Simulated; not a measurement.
## Ca2SiSn (Sn on 50 % of the Si sites, one arrangement): spectral function in the small cell's zone

Aim: the bands of Ca2SiSn (Sn on 50 % of the Si sites, one arrangement) unfolded onto the small cell's zone, to see what the second element does to them. Spin–orbit coupling is left out of the bands unless a step names it.

Method: DFT, PBEsol, plane-wave PAW, default files, scalar-relativistic.

The structure was built from a prototype and need not be the compound's stable phase.

## Step 1: The structure

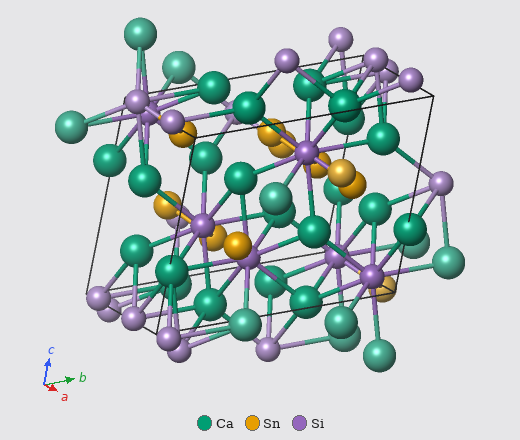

Start, viewed slightly off an axis; calcium teal, tin orange, silicon purple. Some periodic images of atoms are drawn too.

## Step 2: Relaxation

Atoms near a foreign or missing neighbour move off the ideal sites, so they are relaxed first.

input.yaml reads:

```yaml
crystal:
  lattice:
    - [0.0, 0.0, -8.29320957]
    - [7.0631380554, 5.575575828, -4.146604785]
    - [7.0631380554, -5.575575828, -4.146604785]
  atoms:
    - { symbol: Ca, position: [0.2083333333, 0.3066666667, 0.0266666667] }
    - { symbol: Ca, position: [0.7083333333, 0.3066666667, 0.0266666667] }
    - { symbol: Ca, position: [0.375, 0.64, 0.36] }
    - { symbol: Ca, position: [0.875, 0.64, 0.36] }
    - { symbol: Ca, position: [0.5416666667, 0.9733333333, 0.6933333333] }
    - { symbol: Ca, position: [0.0416666667, 0.9733333333, 0.6933333333] }
    - { symbol: Ca, position: [0.9583333333, 0.0266666667, 0.3066666667] }
    - { symbol: Ca, position: [0.4583333333, 0.0266666667, 0.3066666667] }
    - { symbol: Ca, position: [0.125, 0.36, 0.64] }
    - { symbol: Ca, position: [0.625, 0.36, 0.64] }
    - { symbol: Ca, position: [0.2916666667, 0.6933333333, 0.9733333333] }
    - { symbol: Ca, position: [0.7916666667, 0.6933333333, 0.9733333333] }
    - { symbol: Sn, position: [0.2083333333, 0.5966666667, 0.7366666667] }
    - { symbol: Si, position: [0.7083333333, 0.5966666667, 0.7366666667] }
    - { symbol: Si, position: [0.375, 0.93, 0.07] }
    - { symbol: Si, position: [0.875, 0.93, 0.07] }
    - { symbol: Si, position: [0.5416666667, 0.2633333333, 0.4033333333] }
    - { symbol: Sn, position: [0.0416666667, 0.2633333333, 0.4033333333] }
    - { symbol: Sn, position: [0.9583333333, 0.7366666667, 0.5966666667] }
    - { symbol: Sn, position: [0.4583333333, 0.7366666667, 0.5966666667] }
    - { symbol: Si, position: [0.125, 0.07, 0.93] }
    - { symbol: Sn, position: [0.625, 0.07, 0.93] }
    - { symbol: Sn, position: [0.2916666667, 0.4033333333, 0.2633333333] }
    - { symbol: Si, position: [0.7916666667, 0.4033333333, 0.2633333333] }
kpoints:
  mp_grid: { grid: [4, 4, 4] }
scf:
  occupations: { method: fermi_dirac, width: 0.05 }
  n_extra_bands: 25
hamiltonian:
  xc: pbesol
  pseudopotentials: { kind: paw }
output:
  forces: true
relax:
  f_tol: 0.04
  max_steps: 40
```

Launch:

```bash
dft run input.yaml --threads 4 --pin off --max-ram 14336MiB --backend cpu --events-out ev --progress --plain --runs-dir out
```

Numbers of over 12 decimals in the logs are rounded to 6 here.

Output:

```text
scf.n_extra_bands = 25 over 114 filled bands (N_el = 228.0): the run solves 139 bands
Engine: dft, aarch64-unknown-linux-gnu
Pseudopotentials: kind: paw
Pseudopotential: Ca, paw, valence charge 10, recommended cutoff 420 eV (normal), Ca.paw
Pseudopotential: Sn, paw, valence charge 14, recommended cutoff 420 eV (normal), Sn.paw
Pseudopotential: Si, paw, valence charge 4, recommended cutoff 420 eV (normal), Si.paw
Functional definition: PBEsol
  exchange = pbesol_x
  correlation = pbesol_c
Crystal: 24 atoms, lattice volume = 653.191 Å³
Basis set: ecut = 420 eV, 12801 PW (Γ), exchange–correlation on 120×144×144 points (8 copies of the dense FFT grid, shifted against one another)
Bands: 139, of which v1, the nominal top of the filled ones, is band 114 counted from 1 (113 counted from 0)
Symmetry: 1 space group operations
Space group: P1 (ITA 1), of the structure as read, at distance tolerance 8.7e-5 Å
k-points: 36 of 64 (time reversal used)
Non-local potential: Ca, projectors of the file, l = 0: 3, l = 1: 2, l = 2: 2
Non-local potential: Sn, projectors of the file, l = 0: 2, l = 1: 2, l = 2: 2, l = 3: 2
Non-local potential: Si, projectors of the file, l = 0: 2, l = 1: 2, l = 2: 2
PAW form: soft (Blöchl's): semilocal exchange-correlation on the pseudo side does not see the compensation charge
PAW frozen core: Ca, regenerated for the run's functional, and the local potential with it (the file was generated under x = pbe(κ = 0.804, μ = 0.219515), c = pbe(β = 0.066725))
PAW frozen core: Sn, regenerated for the run's functional, and the local potential with it (the file was generated under x = pbe(κ = 0.804, μ = 0.219515), c = pbe(β = 0.066725))
PAW frozen core: Si, regenerated for the run's functional, and the local potential with it (the file was generated under x = pbe(κ = 0.804, μ = 0.219515), c = pbe(β = 0.066725))
PAW one-centre angular grid: Ca, 110 points (default); XC on 64 Gauss nodes
PAW one-centre angular grid: Sn, 590 points (default); XC on 64 Gauss nodes
PAW one-centre angular grid: Si, 110 points (default); XC on 64 Gauss nodes
Initial density: superposition of atomic densities (neutral atoms: chi_scale 0, normalization atom), corrected by the library's trained network
Initial wavefunctions: pseudopotential atomic-orbital guess
Functional: x = pbesol(κ = 0.804, μ = 0.123457), c = pbesol(β = 0.046)
SCF iter   1: F=—  HF=-60965.360162 eV  |F-HF|=—  |Δ(HF+E_count)|=         —  Δρ=3.37e-3  dr2=1.48e-1  ethr=1.77e-3  ⟨swp⟩=11.0  Hψ=26042  notcnv=0  defer=63
preconditioner: auto → Kerker (q_TF=auto, 2.289 Å⁻¹)  [metal: Δε(μ)=0.007 eV  Ē_g=5.518 eV  σ=0.050 eV  W_gap=0.04  n_scr=122 (ndim 8)  ℏωp=12.3 eV  f_vac=0.000  D(μ)=11.71/eV (n_scr^D=64)]
SCF iter   2: F=—  HF=-60965.339948 eV  |F-HF|=—  |Δ(HF+E_count)|=   2.02e-2  Δρ=1.85e-3  dr2=5.40e-2  ethr=6.50e-5  ⟨swp⟩=1.7  Hψ=6046  notcnv=0  defer=209
SCF iter   3: F=—  HF=-60965.328700 eV  |F-HF|=—  |Δ(HF+E_count)|=   1.12e-2  Δρ=2.98e-4  dr2=1.53e-3  ethr=2.37e-5  ⟨swp⟩=2.0  Hψ=5939  notcnv=0  defer=209
SCF iter   4: F=—  HF=-60965.328567 eV  |F-HF|=—  |Δ(HF+E_count)|=   1.33e-4  Δρ=1.09e-4  dr2=2.36e-4  ethr=6.72e-7  ⟨swp⟩=2.0  Hψ=6115  notcnv=0  defer=209
iter 5 did not close the SCF: its close was put off for the readings that it lacked (scf_convergence_deferred on its scf_iter line)
SCF iter   5: F=-60965.328520 eV  HF=-60965.328538 eV  |F-HF|=1.80e-5  |Δ(HF+E_count)|=   2.82e-5  Δρ=2.96e-5  dr2=2.50e-5  ethr=1.04e-7  ⟨swp⟩=2.1  Hψ=5556  notcnv=0  defer=219
SCF iter   6: F=-60965.328534 eV  HF=-60965.328535 eV  |F-HF|=1.12e-6  |Δ(HF+E_count)|=   3.28e-6  Δρ=1.07e-5  dr2=1.86e-6  ethr=1.10e-8  ⟨swp⟩=2.4  Hψ=15506  notcnv=0
SCF 1 converged in 6 iterations: F = -60965.328534 eV  dr2 = 1.86e-6
  greatest PAW one-centre occupation: 0.995 electrons in one spin orbital (limit 2), on the Ca atom at site 6 (counted from 0), in its partial waves of l = 0
relax step   1: F+E_penalty+E_count = -60965.32853397 eV  Δ(F+E_penalty+E_count) = +0.000e0 eV  max|allowed force component| = 2.901e0 eV/Å  Δτ_max = 0.0000 Å  (6 SCF iters, dr2 threshold 4.00e-5 eV, accepted)
Initial density: handed on by an earlier stage of this run
Initial wavefunctions: those handed on with the density
iter 1 solved again at ethr=1.35e-4 eV; its pass at ethr=3.10e-3 eV (dr2=3.07e-1 eV) is discarded
SCF iter   1: F=—  HF=-60966.710696 eV  |F-HF|=—  |Δ(HF+E_count)|=         —  Δρ=5.96e-3  dr2=3.11e-1  ethr=1.35e-4  ⟨swp⟩=1.9  Hψ=21288  notcnv=0  defer=310
preconditioner: auto → Kerker (q_TF=auto, 2.289 Å⁻¹)  [metal: Δε(μ)=0.017 eV  Ē_g=5.461 eV  σ=0.050 eV  W_gap=0.08  n_scr=122 (ndim 8)  ℏωp=12.3 eV  f_vac=0.000  D(μ)=11.94/eV (n_scr^D=64)]
SCF iter   2: F=—  HF=-60966.654248 eV  |F-HF|=—  |Δ(HF+E_count)|=   5.64e-2  Δρ=3.37e-3  dr2=1.11e-1  ethr=1.35e-4  ⟨swp⟩=1.8  Hψ=4922  notcnv=0  defer=310
SCF iter   3: F=—  HF=-60966.630006 eV  |F-HF|=—  |Δ(HF+E_count)|=   2.42e-2  Δρ=4.11e-4  dr2=3.95e-3  ethr=4.86e-5  ⟨swp⟩=2.0  Hψ=7649  notcnv=0  defer=310
SCF iter   4: F=—  HF=-60966.629401 eV  |F-HF|=—  |Δ(HF+E_count)|=   6.05e-4  Δρ=1.78e-4  dr2=8.19e-4  ethr=1.73e-6  ⟨swp⟩=2.0  Hψ=5271  notcnv=0  defer=313
SCF iter   5: F=—  HF=-60966.629259 eV  |F-HF|=—  |Δ(HF+E_count)|=   1.42e-4  Δρ=6.04e-5  dr2=3.98e-5  ethr=3.59e-7  ⟨swp⟩=2.0  Hψ=7087  notcnv=0  defer=313
SCF iter   6: F=-60966.629250 eV  HF=-60966.629253 eV  |F-HF|=2.69e-6  |Δ(HF+E_count)|=   6.72e-6  Δρ=1.94e-5  dr2=5.16e-6  ethr=1.75e-8  ⟨swp⟩=4.0  Hψ=14246  notcnv=0
SCF 2 converged in 6 iterations: F = -60966.629250 eV  dr2 = 5.16e-6
  greatest PAW one-centre occupation: 0.995 electrons in one spin orbital (limit 2), on the Ca atom at site 9 (counted from 0), in its partial waves of l = 0
relax step   2: F+E_penalty+E_count = -60966.62924986 eV  Δ(F+E_penalty+E_count) = -1.301e0 eV  max|allowed force component| = 4.034e-1 eV/Å  Δτ_max = 0.1948 Å  (6 SCF iters, dr2 threshold 1.00e-4 eV, accepted)
SCF iter   1: F=—  HF=-60966.864986 eV  |F-HF|=—  |Δ(HF+E_count)|=         —  Δρ=4.91e-3  dr2=4.13e-1  ethr=1.06e-3  ⟨swp⟩=6.9  Hψ=14097  notcnv=0  defer=223
preconditioner: auto → Kerker (q_TF=auto, 2.289 Å⁻¹)  [metal: Δε(μ)=0.008 eV  Ē_g=5.465 eV  σ=0.050 eV  W_gap=0.04  n_scr=122 (ndim 8)  ℏωp=12.3 eV  f_vac=0.000  D(μ)=11.87/eV (n_scr^D=64)]
SCF iter   2: F=—  HF=-60966.801264 eV  |F-HF|=—  |Δ(HF+E_count)|=   6.37e-2  Δρ=2.89e-3  dr2=1.64e-1  ethr=1.81e-4  ⟨swp⟩=1.6  Hψ=5819  notcnv=0  defer=320
SCF iter   3: F=—  HF=-60966.765066 eV  |F-HF|=—  |Δ(HF+E_count)|=   3.62e-2  Δρ=4.48e-4  dr2=3.73e-3  ethr=7.17e-5  ⟨swp⟩=3.0  Hψ=8785  notcnv=0  defer=320
SCF iter   4: F=—  HF=-60966.764516 eV  |F-HF|=—  |Δ(HF+E_count)|=   5.50e-4  Δρ=2.07e-4  dr2=7.69e-4  ethr=1.64e-6  ⟨swp⟩=2.0  Hψ=5409  notcnv=0  defer=325
SCF iter   5: F=—  HF=-60966.764418 eV  |F-HF|=—  |Δ(HF+E_count)|=   9.81e-5  Δρ=6.34e-5  dr2=5.05e-5  ethr=3.37e-7  ⟨swp⟩=3.0  Hψ=9776  notcnv=0  defer=325
SCF iter   6: F=-60966.764409 eV  HF=-60966.764411 eV  |F-HF|=2.23e-6  |Δ(HF+E_count)|=   6.92e-6  Δρ=2.07e-5  dr2=6.09e-6  ethr=4.46e-9  ⟨swp⟩=5.0  Hψ=15627  notcnv=0
SCF 3 converged in 6 iterations: F = -60966.764409 eV  dr2 = 6.09e-6
  greatest PAW one-centre occupation: 0.995 electrons in one spin orbital (limit 2), on the Ca atom at site 3 (counted from 0), in its partial waves of l = 0
relax step   3: F+E_penalty+E_count = -60966.76440885 eV  Δ(F+E_penalty+E_count) = -1.352e-1 eV  max|allowed force component| = 2.109e-1 eV/Å  Δτ_max = 0.1259 Å  (6 SCF iters, dr2 threshold 1.02e-5 eV, accepted)
[...]
relax step   4: F+E_penalty+E_count = -60966.79648484 eV  Δ(F+E_penalty+E_count) = -3.208e-2 eV  max|allowed force component| = 3.313e-2 eV/Å  Δτ_max = 0.0402 Å  (6 SCF iters, dr2 threshold 2.78e-6 eV, accepted)
iter 1 solved again at ethr=3.62e-10 eV; its pass at ethr=3.10e-3 eV (dr2=8.26e-7 eV) is discarded
SCF iter   1: F=—  HF=-60966.796483 eV  |F-HF|=—  |Δ(HF+E_count)|=         —  Δρ=7.96e-6  dr2=8.27e-7  ethr=3.62e-10  ⟨swp⟩=1.3  Hψ=11867  notcnv=0  defer=321
preconditioner: auto → Kerker (q_TF=auto, 2.289 Å⁻¹)  [metal: Δε(μ)=0.003 eV  Ē_g=5.468 eV  σ=0.050 eV  W_gap=0.01  n_scr=122 (ndim 8)  ℏωp=12.3 eV  f_vac=0.000  D(μ)=12.07/eV (n_scr^D=64)]
SCF iter   2: F=—  HF=-60966.796485 eV  |F-HF|=—  |Δ(HF+E_count)|=   1.61e-6  Δρ=5.51e-6  dr2=4.78e-7  ethr=3.62e-10  ⟨swp⟩=1.0  Hψ=4677  notcnv=0  defer=321
SCF iter   3: F=-60966.796485 eV  HF=-60966.796485 eV  |F-HF|=2.31e-8  |Δ(HF+E_count)|=   2.06e-8  Δρ=1.14e-6  dr2=3.56e-8  ethr=4.39e-11  ⟨swp⟩=3.4  Hψ=15988  notcnv=0
SCF 5 converged in 3 iterations: F = -60966.796485 eV  dr2 = 3.56e-8
relax step   5: F+E_penalty+E_count = -60966.79648504 eV  Δ(F+E_penalty+E_count) = -2.022e-7 eV  max|allowed force component| = 3.307e-2 eV/Å  Δτ_max = 0.0000 Å  (3 SCF iters, accepted)
SCF converged after 3 iterations
Free energy (F): -60966.796485 eV
Harris-Foulkes:  -60966.796485 eV  (|F-HF|=2.31e-8)
Internal energy: -60966.698667 eV  (E = F + TS)
E sigma→0 (E₀):  -60966.747576 eV
Entropy (-TS):   -0.097819 eV (-4.076 meV/atom)
Fermi energy:    7.919840 eV
--- Per-component energies (eV) ---
  E_band       = -2320.547622
  E_kinetic    = 4698.114618
  E_local      = -16455.787328  (includes V_loc(G=0)·N_el)
  E_nonlocal   = 746.633139
  E_hartree    = 7263.433482
  E_xc         = -4230.118130
  E_vxc        = -2902.986569  (∫ρ·V_xc dr)
  E_paw        = -37431.950544  (= ΣΔE_a)
  E_vpaw       = -2933.389143  (= ΣTr[D̂ρ^β])
  E_aug_tail   = -0.000035  (compensation charges beyond the density's cutoff)
  E_ewald      = -15560.347804
  E_core_change = 3.323934  (= ΣΔE_core)
  E_smearing   = -0.097819  (= −TS)
  E_closure    = -0.000000  (closes the sum)
  Σ components = -60966.796485   (vs F -60966.796485, Δ=0.00e0)
--- Forces (eV/Å), atoms counted from 1 ---
  atom   1  Ca    -0.00164926    -0.00206588     0.00215468
  atom   2  Ca     0.00299928    -0.01313436     0.00558001
  atom   3  Ca    -0.00861584     0.00164397     0.00344397
  atom   4  Ca    -0.00323139     0.00194898    -0.01017645
  atom   5  Ca     0.00497657    -0.01024335    -0.00862403
  atom   6  Ca     0.01398050    -0.00178340     0.00318873
  atom   7  Ca     0.00399445    -0.00201433    -0.00505437
  atom   8  Ca    -0.00560268     0.01308888    -0.00786982
  atom   9  Ca     0.00068840     0.00750711     0.00284397
  atom  10  Ca    -0.00470106    -0.00405108     0.00304247
  atom  11  Ca     0.00501177    -0.00550888    -0.00584159
  atom  12  Ca     0.00040529     0.01324965     0.01834201
  atom  13  Sn    -0.00595065     0.02147164    -0.00081625
  atom  14  Si    -0.00320222    -0.01012252    -0.01872396
  atom  15  Si    -0.01769172    -0.00229371    -0.01635115
  atom  16  Si     0.00797067    -0.00219735     0.01844150
  atom  17  Si     0.00139536    -0.01456685     0.01504691
  atom  18  Sn    -0.00248833     0.00241749    -0.03307475
  atom  19  Sn     0.00132964     0.00349370    -0.00057015
  atom  20  Sn     0.00108250    -0.02532047     0.01962369
  atom  21  Si     0.00613442     0.00212263    -0.00107144
  atom  22  Sn    -0.00180108     0.00821946     0.00068883
  atom  23  Sn     0.00695830     0.00129924     0.00973294
  atom  24  Si    -0.00199390     0.01684202     0.00604514
  max |Σ_I F_I| component: 2.59e-6 eV/Å
--- Relaxed structure (5 steps of the walk, 5 accepted, 0 SCFs on fresh bases) ---
  F+E_penalty+E_count = -60966.79648504 eV   max|allowed force component| = 3.307e-2 eV/Å
  atoms:
    - { symbol: Ca, position: [0.194939, 0.292809, 0.039114] }
    - { symbol: Ca, position: [0.725285, 0.304923, 0.023699] }
    - { symbol: Ca, position: [0.379695, 0.640867, 0.357310] }
    - { symbol: Ca, position: [0.878808, 0.635793, 0.348973] }
    - { symbol: Ca, position: [0.530635, 0.984665, 0.695995] }
    - { symbol: Ca, position: [0.042904, 0.965412, 0.708154] }
    - { symbol: Ca, position: [0.951791, 0.029651, 0.295339] }
    - { symbol: Ca, position: [0.471925, 0.032162, 0.295310] }
    - { symbol: Ca, position: [0.124614, 0.357243, 0.641142] }
    - { symbol: Ca, position: [0.624152, 0.368174, 0.633851] }
    - { symbol: Ca, position: [0.298496, 0.705645, 0.968260] }
    - { symbol: Ca, position: [0.775901, 0.696296, 0.978792] }
    - { symbol: Sn, position: [0.202524, 0.579284, 0.760057] }
    - { symbol: Si, position: [0.710393, 0.586308, 0.746731] }
    - { symbol: Si, position: [0.361778, 0.929563, 0.073961] }
    - { symbol: Si, position: [0.887826, 0.926797, 0.070641] }
    - { symbol: Si, position: [0.552591, 0.263075, 0.404456] }
    - { symbol: Sn, position: [0.035130, 0.246455, 0.415654] }
    - { symbol: Sn, position: [0.945931, 0.747921, 0.585656] }
    - { symbol: Sn, position: [0.470539, 0.748603, 0.585187] }
    - { symbol: Si, position: [0.125069, 0.063601, 0.936371] }
    - { symbol: Sn, position: [0.623500, 0.078767, 0.924742] }
    - { symbol: Sn, position: [0.306261, 0.412667, 0.247964] }
    - { symbol: Si, position: [0.779314, 0.403317, 0.262640] }
```

Run time: 6.5 min. Hardware: 4 threads of Arm Neoverse V1, shared host; peak memory 3.5 GiB; 26 min of CPU time.

The steps of the relaxation:

| step | energy less that of the first step (eV) | largest force component (eV/Å) |
| --- | --- | --- |
| 1 | 0.0000 | 2.9011 |
| 2 | -1.3007 | 0.4034 |
| 3 | -1.4359 | 0.2109 |
| 4 | -1.4680 | 0.0331 |
| 5 | -1.4680 | 0.0331 |

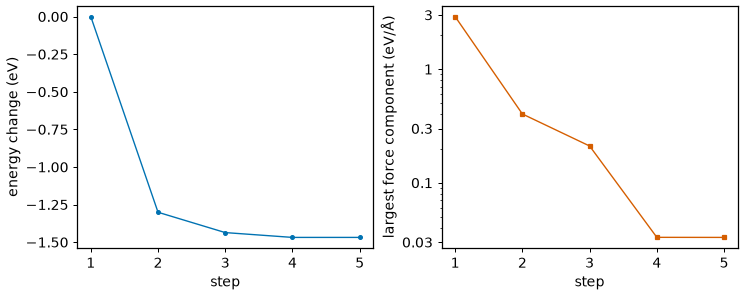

Energy and largest force along the relaxation.

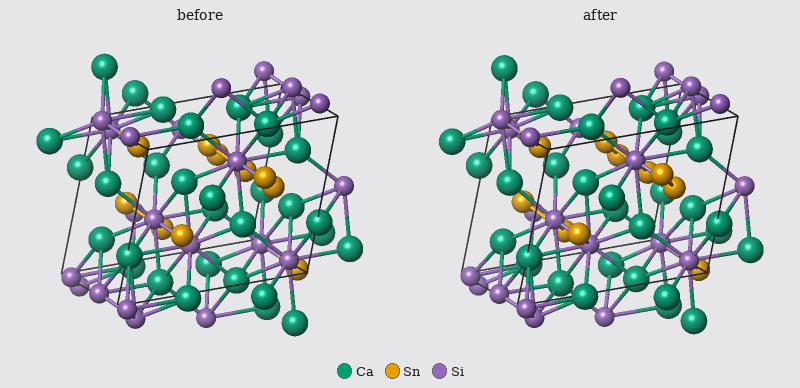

Before and after, at one scale.

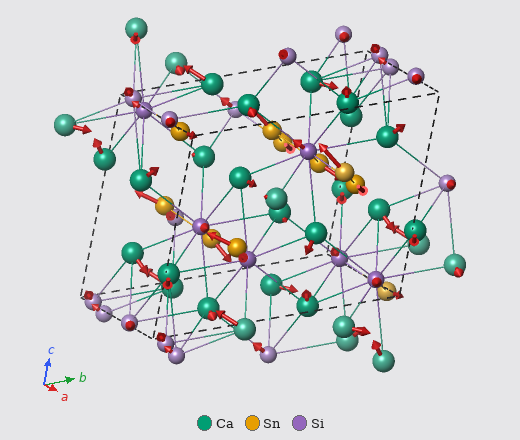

Displacements in the relaxation, exaggerated; the longest in the cell stands for 0.23 Å. Some periodic images of atoms are drawn too.

The atoms that moved most (Å):

| atom | dx | dy | dz | length |
| --- | --- | --- | --- | --- |
| Sn13 | 0.042 | -0.227 | 0.023 | 0.232 |
| Ca1 | -0.010 | -0.147 | 0.117 | 0.188 |
| Sn18 | -0.032 | -0.163 | 0.073 | 0.181 |
| Sn23 | -0.043 | 0.138 | -0.096 | 0.173 |
| Sn20 | 0.003 | 0.131 | -0.103 | 0.166 |
| Sn19 | 0.002 | 0.124 | 0.102 | 0.161 |
| Ca6 | 0.049 | -0.127 | -0.039 | 0.141 |
| Ca11 | 0.051 | 0.097 | -0.087 | 0.140 |

Numbers from this step:

```
free energy             : -60966.7965 eV
energy at zero smearing : -60966.7476 eV
smearing term TS        : 0.09782 eV
Fermi energy            : 7.920 eV
symmetry operations     : 1
```

The relaxation ends 61 meV an atom lower, with a largest force component of 0.033 eV/Å.

(Continued in part 2 of 3.)

[Logs are printed without paths, hosts, clocks, repeated set-up lines and the standing remarks that a program may print on its own settings, such as how far it seeks lower states.]

[Hosts, paths, dates, database ids (printed as entryN), source tags and the programs' standing remarks are cut or masked in the printed files.]

[Maps of the electrostatic potential energy from the program leave out the sawtooth potential of an applied field or a dipole correction, so their vacuum need not be flat; work functions include it.]
